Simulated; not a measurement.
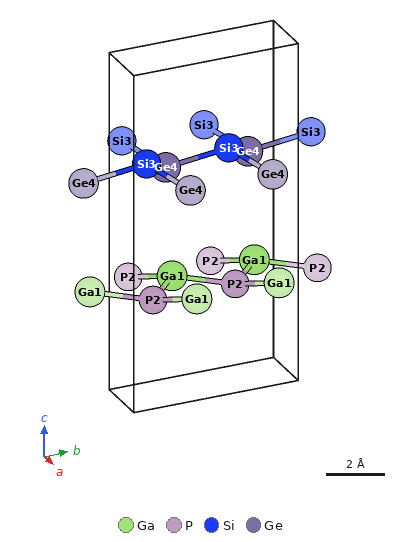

The structure as given in the input (ball-and-stick view of the 1 × 2 repeat of the cell, with the vacuum cut short, seen slightly off an axis; neighbours outside the cell are drawn fainter; atoms are numbered from 1 in the order of the input). Near neighbours in the crystal (not all of them lie inside the picture): Ga has 3 P at 2.29 Å; P has 3 Ga at 2.29 Å; Si has 3 Ge at 2.33 Å; Ge has 3 Si at 2.33 Å.

## Single-point calculation, with input and output: GaGeSiP

The run: single-point calculation of GaGeSiP (slab, 4 atoms in the cell). Method and program: DFT PBE+D3(BJ), scalar-relativistic, plane waves, PAW, PAW set soft_1, no spin polarisation.

Figures and captions count atoms from 1; the log counts them from 0 in places.

## The input
```yaml
crystal:
  lattice:
    - [3.9009294053, 0.0, 0.0]
    - [-1.9504647027, 3.3783039634, 0.0]
    - [0.0, 0.0, 18.4848146972]
  atoms:
    - { symbol: Ga, position: [0.3333333333, 0.6666666667, 0.2649096005] }
    - { symbol: P, position: [0.6666666667, 0.3333333333, 0.2434430679] }
    - { symbol: Si, position: [0.7777777778, 0.2222222222, 0.5141958333] }
    - { symbol: Ge, position: [0.4444444444, 0.5555555556, 0.4823854079] }
basis:
  ecutwfc: 420
kpoints:
  mp_grid: { grid: [9, 9, 1] }
hamiltonian:
  xc: pbe
  pseudopotentials: { kind: paw, paw: { folder: soft_1 } }
  dispersion: d3bj
scf:
  occupations: { method: gaussian, width: 0.1 }
output:
  forces: true
  eigenvalues: true
  write_density: true
  write_potential: true
  elf: true
  volumetric_format: npy
efield:
  axis: 3
  dipole_correction: true
  ramp_width: 0.04
```

Hardware: 1 thread of Intel Xeon (Sapphire Rapids), 32 GiB of memory available, shared host.

Command:
```bash
dft run input.yaml --threads 1 --pin off --max-ram 3072MiB --backend cpu --events-out ev --progress --plain --runs-dir out
```

## Output
```
Engine: dft, x86_64-unknown-linux-gnu
Pseudopotentials: kind: paw
Pseudopotential: Ga, paw, valence charge 13, recommended cutoff 420 eV (normal), [file]
Pseudopotential: P, paw, valence charge 5, recommended cutoff 420 eV (normal), [file]
Pseudopotential: Si, paw, valence charge 4, recommended cutoff 420 eV (normal), [file]
Pseudopotential: Ge, paw, valence charge 14, recommended cutoff 420 eV (normal), [file]
Functional definition: PBE
  parameter kappa = 0.804
  parameter beta = 0.06672455060314922
  exchange = pbe_x(kappa = kappa, mu = beta*pi^2/3)
  correlation = pbe_c(beta = beta)
Crystal: 4 atoms, lattice volume = 243.603 Å³
Basis set: ecut = 420 eV, 4837 PW (Γ), exchange–correlation on 54×54×250 points (8 copies of the dense FFT grid, shifted against one another)
Bands: 22, of which v1, the nominal top of the filled ones, is band 18 counted from 1 (17 counted from 0)
Symmetry: 2 space group operations
Space group: Cm (ITA 8), of the structure as read, at distance tolerance 6.2e-5 Å
k-points: 25 of 81 (time reversal used)
Non-local potential: Ga, projectors of the file, l = 0: 2, l = 1: 2, l = 2: 3, l = 3: 1
Non-local potential: P, projectors of the file, l = 0: 2, l = 1: 2, l = 2: 1
Non-local potential: Si, projectors of the file, l = 0: 2, l = 1: 2, l = 2: 1
Non-local potential: Ge, projectors of the file, l = 0: 2, l = 1: 2, l = 2: 3, l = 3: 1
PAW form: soft (Blöchl's): semilocal exchange-correlation on the pseudo side does not see the compensation charge
PAW one-centre angular grid: Ga, 590 points (default); XC on 64 Gauss nodes
PAW one-centre angular grid: P, 110 points (default); XC on 64 Gauss nodes
PAW one-centre angular grid: Si, 110 points (default); XC on 64 Gauss nodes
PAW one-centre angular grid: Ge, 590 points (default); XC on 64 Gauss nodes
Initial wavefunctions: pseudopotential atomic-orbital guess
Functional: x = pbe(κ = 0.804, μ = 0.2195149727645171), c = pbe(β = 0.06672455060314922)
SCF iter   1: F=—  HF=-9469.721360 eV  |F-HF|=—  |Δ(HF+E_count)|=         —  Δρ=2.63e-2  dr2=2.34e0  ethr=3.10e-3  p=-0.000 e·Å  D=-2.50e-6 V/Å  ΔV_dip=0.00 eV  dr2_dipole=5.77e-2  V_vac-E_F(+/−)=5.80/5.80 eV  ⟨swp⟩=8.0  Hψ=3195  notcnv=0
efield: sawtooth ramp at fractional position 0.8588 (placed from the atoms, in the widest stretch of the axis that holds none; the zero of the levels goes with the place), width 0.0400; the density the first Hamiltonian is built on has a dipole p = -0.000 e·Å; the dipole correction subtracts the counter field D = -2.50e-6 V/Å, which shifts the + side's vacuum level by +0.00 eV against the − side's; the planar-averaged density in the ramp window peaks in size at 4.1e-6 e/Å³
preconditioner: auto → LDOS  [insulator: Δε(μ)=0.130 eV  Ē_g=11.072 eV  σ=0.100 eV  W_gap=0.64  n_scr=40 (ndim 8)  ℏωp=12.1 eV  f_vac=0.508  D(μ)=0.37/eV (n_scr^D=2)  ε∞_Penn≈2.2  β→1.0]
SCF iter   2: F=—  HF=-9471.002822 eV  |F-HF|=—  |Δ(HF+E_count)|=    1.28e0  Δρ=3.27e-2  dr2=1.65e1  ethr=3.10e-3  p=0.231 e·Å  D=1.72e-1 V/Å  ΔV_dip=-3.18 eV  dr2_dipole=6.73e0  V_vac-E_F(+/−)=3.21/6.38 eV  ⟨swp⟩=4.8  Hψ=1444  notcnv=0  recentre
SCF iter   3: F=—  HF=-9469.194532 eV  |F-HF|=—  |Δ(HF+E_count)|=    1.81e0  Δρ=1.10e-2  dr2=4.30e-1  ethr=3.10e-3  p=-0.010 e·Å  D=-7.36e-3 V/Å  ΔV_dip=0.14 eV  dr2_dipole=6.67e-2  V_vac-E_F(+/−)=5.16/5.03 eV  ⟨swp⟩=4.6  Hψ=1363  notcnv=0
SCF iter   4: F=—  HF=-9469.121728 eV  |F-HF|=—  |Δ(HF+E_count)|=   7.28e-2  Δρ=2.73e-3  dr2=6.52e-2  ethr=1.19e-3  p=0.037 e·Å  D=2.78e-2 V/Å  ΔV_dip=-0.51 eV  dr2_dipole=9.98e-4  V_vac-E_F(+/−)=4.54/5.06 eV  ⟨swp⟩=2.9  Hψ=951  notcnv=0
SCF iter   5: F=—  HF=-9469.106767 eV  |F-HF|=—  |Δ(HF+E_count)|=   1.50e-2  Δρ=9.10e-4  dr2=1.74e-2  ethr=1.81e-4  p=0.027 e·Å  D=2.00e-2 V/Å  ΔV_dip=-0.37 eV  dr2_dipole=8.75e-3  V_vac-E_F(+/−)=4.66/5.03 eV  ⟨swp⟩=2.4  Hψ=862  notcnv=0
SCF iter   6: F=—  HF=-9469.104085 eV  |F-HF|=—  |Δ(HF+E_count)|=   2.68e-3  Δρ=5.70e-4  dr2=8.68e-3  ethr=4.82e-5  p=0.035 e·Å  D=2.60e-2 V/Å  ΔV_dip=-0.48 eV  dr2_dipole=3.57e-3  V_vac-E_F(+/−)=4.62/5.10 eV  ⟨swp⟩=2.0  Hψ=604  notcnv=0
SCF iter   7: F=—  HF=-9469.102326 eV  |F-HF|=—  |Δ(HF+E_count)|=   1.76e-3  Δρ=2.25e-4  dr2=2.18e-3  ethr=2.41e-5  p=0.043 e·Å  D=3.21e-2 V/Å  ΔV_dip=-0.59 eV  dr2_dipole=1.13e-3  V_vac-E_F(+/−)=4.63/5.22 eV  ⟨swp⟩=2.0  Hψ=712  notcnv=0
SCF iter   8: F=—  HF=-9469.101652 eV  |F-HF|=—  |Δ(HF+E_count)|=   6.74e-4  Δρ=1.51e-4  dr2=9.03e-5  ethr=6.05e-6  p=0.054 e·Å  D=4.04e-2 V/Å  ΔV_dip=-0.75 eV  dr2_dipole=1.61e-5  V_vac-E_F(+/−)=4.60/5.35 eV  ⟨swp⟩=2.4  Hψ=847  notcnv=0
SCF iter   9: F=—  HF=-9469.101582 eV  |F-HF|=—  |Δ(HF+E_count)|=   6.96e-5  Δρ=5.40e-5  dr2=6.27e-5  ethr=2.51e-7  p=0.055 e·Å  D=4.07e-2 V/Å  ΔV_dip=-0.75 eV  dr2_dipole=3.02e-5  V_vac-E_F(+/−)=4.60/5.36 eV  ⟨swp⟩=2.0  Hψ=999  notcnv=0
SCF iter  10: F=—  HF=-9469.101564 eV  |F-HF|=—  |Δ(HF+E_count)|=   1.81e-5  Δρ=1.06e-5  dr2=4.64e-7  ethr=1.74e-7  p=0.053 e·Å  D=3.95e-2 V/Å  ΔV_dip=-0.73 eV  dr2_dipole=1.05e-9  V_vac-E_F(+/−)=4.61/5.34 eV  ⟨swp⟩=2.2  Hψ=655  notcnv=0
SCF iter  11: F=-9469.101564 eV  HF=-9469.101564 eV  |F-HF|=5.66e-9  |Δ(HF+E_count)|=   5.18e-8  Δρ=2.88e-6  dr2=2.55e-8  ethr=2.78e-10  p=0.053 e·Å  D=3.95e-2 V/Å  ΔV_dip=-0.73 eV  dr2_dipole=3.33e-9  V_vac-E_F(+/−)=4.61/5.34 eV  ⟨swp⟩=14.3  Hψ=4954  notcnv=0
SCF 1 converged in 11 iterations: F = -9469.101564 eV  dr2 = 2.55e-8
  greatest PAW one-centre occupation: 0.998 electrons in one spin orbital (limit 2), on the Ge atom at site 3 (counted from 0), in its partial waves of l = 2
```

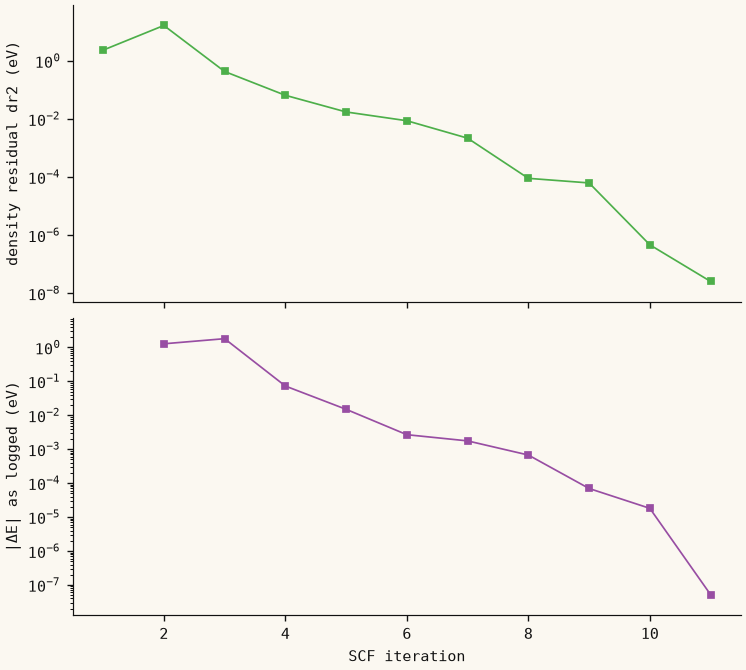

Convergence of the self-consistent field: density residual dr2 and size of the energy change against the SCF iteration. The residual comes down, with one marked jump up, by a factor of about 7, at step 2.

```
WARN: The output density's exchange-correlation potential varies sharply where the density is thin. Do not read a vacuum level from v_tot or v_xc, or from such a field of the output density. On a cell that repeats whose density bears no net charge and no dipole along the vacuum's axis use v_es (v_loc + v_h of the components); under efield.dipole_correction with no amplitude use v_es + v_field, which holds any external_charges[].barrier, or the levels of the report's work_function block, which leave it out; under a non-zero efield.amplitude the vacuum is tilted and has no level; on a cell that repeats and bears such a dipole with no correction it is tilted too, and efield.dipole_correction with no amplitude gives each side of its ramp a level where efield: is served; in a cell that repeats whose density bears a net charge (total_charge, or a fill off its count) it is curved and has none; of a slab under crystal.periodic whose density bears no net charge use v_es, which has a level on each side, short of where the two are joined; of another it falls or rises all the way out and has none; of a slab beside external_charges read slab_vacuum_level instead, which it has where they leave it neutral. The grid or the basis barely resolves most such structure, and the values can differ between equally converged runs; as a rule a tighter scf.convergence.dr2_threshold does not remove it. Where the density itself ripples (under the LDA too) a higher basis.ecutwfc lessens it. The files hold the spikes' plane waves up to the density's cutoff. Files: v_tot_of_output_density and the like, and their columns of v_z.tsv (output.write_potential); v_xc_of_output_density and the like, and their columns of v_comp_z.tsv (output.write_potential_components). Measured: with its Gaussian average of σ = 0.25 Å subtracted twice, the exchange-correlation potential is over 0.1 eV at 4 of the grid points where the equally averaged density (valence and model cores) is under 1e-3 e/Å³, and 0.107 eV at the most among them, at an averaged density of 2.0e-8 e/Å³. See output.write_potential in the manual, Limitations
SCF converged after 11 iterations
Free energy (F): -9469.101564 eV
Harris-Foulkes:  -9469.101564 eV  (|F-HF|=5.66e-9)
Internal energy: -9469.100336 eV  (E = F + TS)
E sigma→0 (E₀):  -9469.100950 eV
Entropy (-TS):   -0.001228 eV (-0.307 meV/atom)
Fermi energy:    -0.777282 eV
Dipole field:    D = 0.039591 V/Å  (p = 0.053298 e·Å, saw-weighted, corrected)
Work function:   Φ+ = 4.6064 eV   Φ− = 5.3383 eV
Levels:          The Fermi level and band energies are counted from a zero that moves with the ramp; work functions are not
--- Per-component energies (eV) ---
  E_band       = -496.584867
  E_kinetic    = 309.414769
  E_local      = -14207.698057  (includes V_loc(G=0)·N_el)
  E_nonlocal   = 178.540112
  E_hartree    = 7076.185688
  E_xc         = -261.671907
  E_vxc        = -225.944945  (∫ρ·V_xc dr)
  E_paw        = -5071.986441  (= ΣΔE_a)
  E_vpaw       = -703.391990  (= ΣTr[D̂ρ^β])
  E_aug_tail   = -0.000153  (compensation charges beyond the density's cutoff)
  E_efield     = 0.001055  (sawtooth field / dipole correction)
  E_vefield    = 0.123799  (∫n·V_field dr)
  E_ewald      = 2508.881629
  E_disp       = -0.767031  (pairwise vdW)
  E_smearing   = -0.001228  (= −TS)
  E_closure    = -0.000000  (closes the sum)
  Σ components = -9469.101564   (vs F -9469.101564, Δ=0.00e0)
--- Forces (eV/Å), atoms counted from 1 ---
  atom   1  Ga     0.01412493    -0.00815503     0.09648833
  atom   2  P     -0.02019103     0.01165730     0.03717569
  atom   3  Si     0.03813874    -0.02201941     0.01603827
  atom   4  Ge    -0.03207328     0.01851752    -0.14972331
  max |Σ_I F_I| component: 2.10e-5 eV/Å
--- Band table (eV; the first three rows and the last of 25) ---
  k-point 0: bands = ["-25.1165", "-25.0880", "-25.0872", "-25.0498", "-25.0486", "-15.6925", "-15.5666", "-15.5664", "-15.5081", "-15.5077", "-12.1794", "-12.0855", "-4.2522", "-3.2706", "-1.6406", "-1.6395", "-1.5221", "-1.5182", "0.4418", "0.6632", "1.6989", "2.8071"]
  k-point 1: bands = ["-25.1157", "-25.0884", "-25.0872", "-25.0493", "-25.0481", "-15.6863", "-15.5697", "-15.5626", "-15.5099", "-15.5059", "-12.0503", "-11.9468", "-4.2054", "-3.3241", "-2.6918", "-2.5495", "-1.8727", "-1.7915", "1.2177", "1.4935", "1.8535", "2.9079"]
  k-point 2: bands = ["-25.1138", "-25.0896", "-25.0872", "-25.0495", "-25.0455", "-15.6732", "-15.5762", "-15.5543", "-15.5145", "-15.4994", "-11.6772", "-11.5331", "-4.9391", "-4.6132", "-3.3701", "-2.5961", "-2.3586", "-2.3188", "1.2458", "1.5080", "1.8993", "3.3226"]
  k-point 24: bands = ["-25.1101", "-25.0913", "-25.0877", "-25.0508", "-25.0394", "-15.6618", "-15.5791", "-15.5453", "-15.5218", "-15.4802", "-10.5786", "-10.1281", "-7.7685", "-7.1597", "-3.0616", "-3.0091", "-2.1350", "-1.6226", "0.0091", "0.7590", "0.9878", "1.6724"]
```

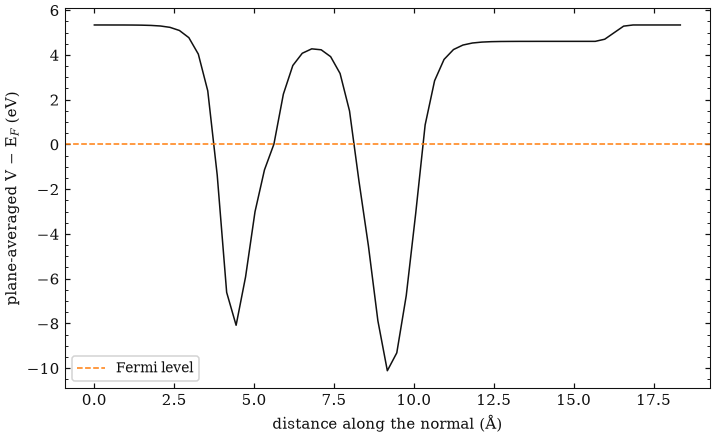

Plane average of the electrostatic potential energy of an electron across the cell, from the Fermi level. The vacuum level lies 4.61 eV above the Fermi level on the upper side and 5.34 eV on the lower.

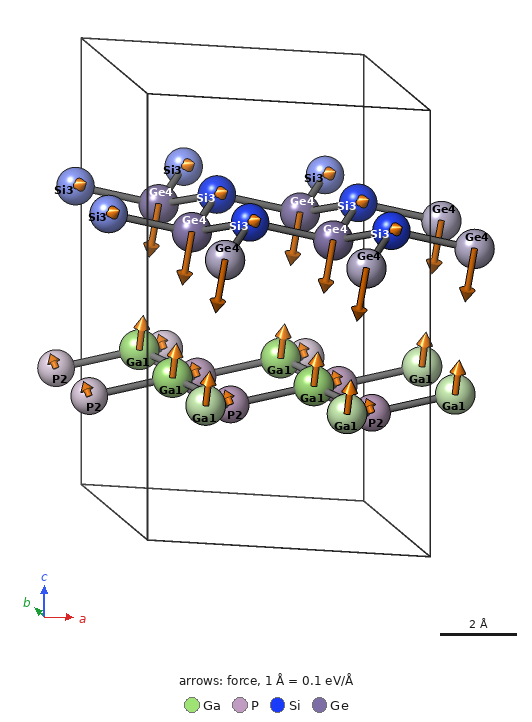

Forces on the atoms as orange arrows (ball-and-stick view of the 2 × 2 repeat of the cell, with the vacuum cut short, seen slightly off an axis; neighbours outside the cell are drawn fainter; atoms are numbered from 1 in the order of the input). The largest act on Ge4 (0.15 eV/Å); Ga1 (0.10 eV/Å); Si3 (0.05 eV/Å). The geometry is not a stationary point of this energy.

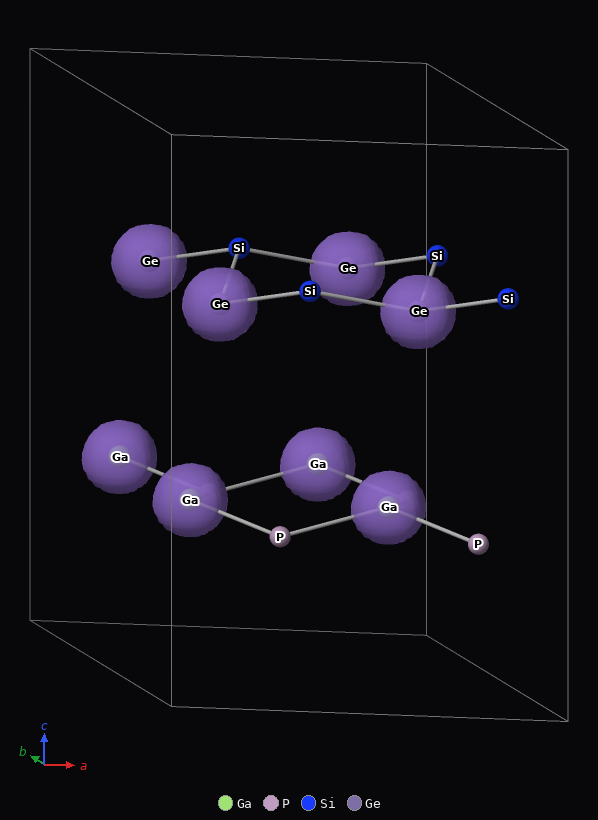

Isosurface of the valence charge density (pseudo) at 1 e/Å³ (purple), seen slightly off an axis. Sticks mark near contacts. At this value the density breaks into separate islands; it holds about 50 % of the electrons treated as valence (semicore included). It is pinched off along the Ga–P (2.29 Å) and Si–Ge (2.33 Å) contacts. On the grid the lowest density along these lines, outside the cores, is 0.59 e/Å³ (Ga–P, 2.29 Å) and 0.53 e/Å³ (Si–Ge, 2.33 Å). Core electrons are frozen (PAW), so the fields are smoothed inside the atomic spheres.

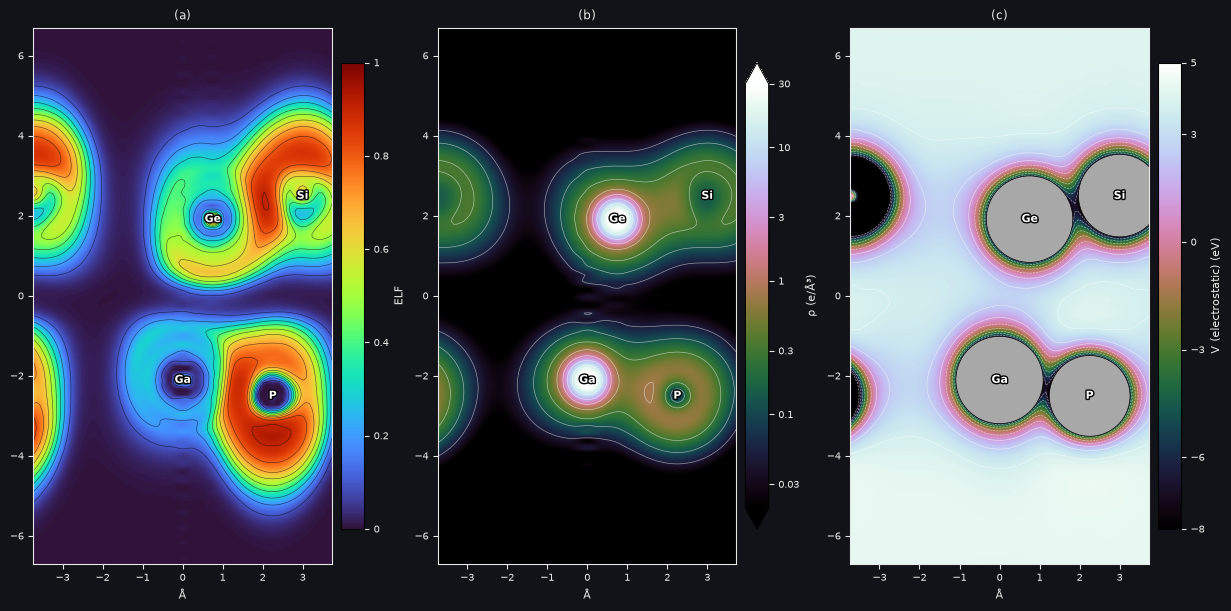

(a) electron localisation function; (b) valence charge density (pseudo); (c) electrostatic potential energy of an electron on the (110) plane of the calculation cell, a cut from vacuum to vacuum. Grey discs, where drawn, cover atomic cores. Atoms in the plane: Ga, P, Si and Ge. Ga–P (2.29 Å): ρ is about 0.6 e/Å³ halfway; the ELF is about 0.75 at the midpoint. The density dies away to nearly zero in the vacuum. The strong features right at Ge lie inside the PAW spheres (semicore, d or f shells) and say nothing about bonding.

## Key numbers

```json
{"quantity": "outcome", "value": "converged"}
{"quantity": "electrons treated", "value": "36"}
{"quantity": "free energy", "value": "−9469.1016 eV"}
{"quantity": "work function, top face", "value": "4.61 eV"}
{"quantity": "work function, bottom face", "value": "5.34 eV"}
{"quantity": "Fermi energy", "value": "−0.777 eV"}
{"quantity": "gap on the k-point mesh", "value": "0.18 eV"}
{"quantity": "work function (upper face)", "value": "4.61 eV"}
{"quantity": "largest force (length of the vector)", "value": "0.154 eV/Å"}
{"quantity": "wall time", "value": "19 s"}
{"quantity": "peak memory", "value": "0.54 GiB"}
```

## Notes

Warnings of the run: the exchange-correlation potential is rough where the density is thin.
